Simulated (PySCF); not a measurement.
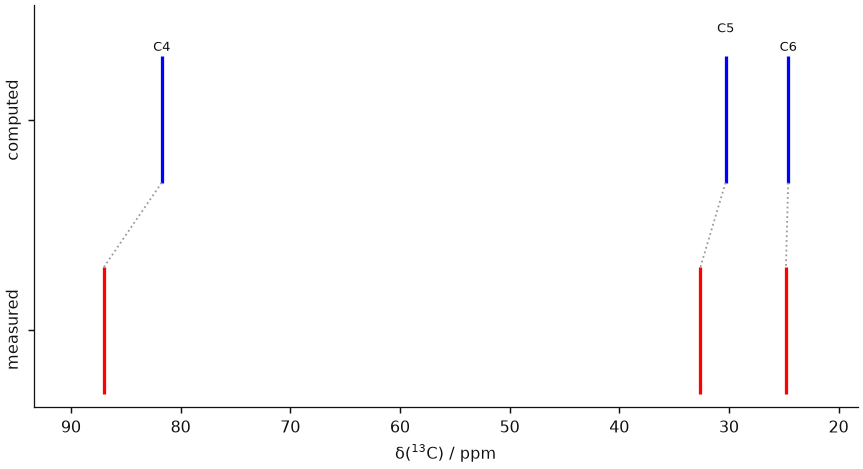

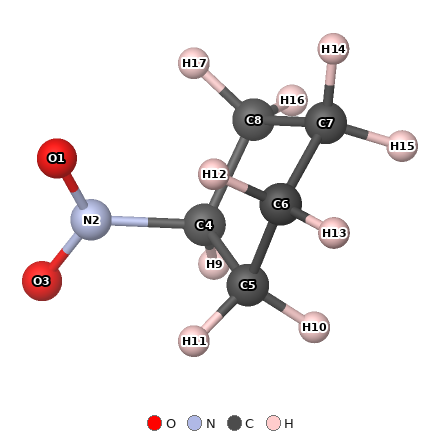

¹³C shifts of C₅H₉NO₂, SMILES O=[N+]([O-])C1CCCC1 against TMS: GIAO HF/pcSseg-1 (PySCF) for one gas-phase conformer (PBE0-D3(BJ)/def2-SVP, like atoms averaged; labels name one atom of each set) above, published measurements (solution) below; dotted lines join the same nuclei. Only nuclei with a measured value are shown, one named for each set of like atoms.

Is the order of the signals reproduced?

Yes, no dotted lines cross.

Give the values.

| nucleus | computed | measured |
| --- | --- | --- |
| C4 | 81.7 | 87.0 |
| C5 | 30.3 | 32.6 |
| C6 | 24.6 | 24.8 |

Timing: the HF/pcSseg-1 NMR shielding run behind this (17 atoms in its input) took 10 s of wall time on one thread of Arm Neoverse V2, with a peak memory of 1.1 GiB. The host was shared, so the time is rough.
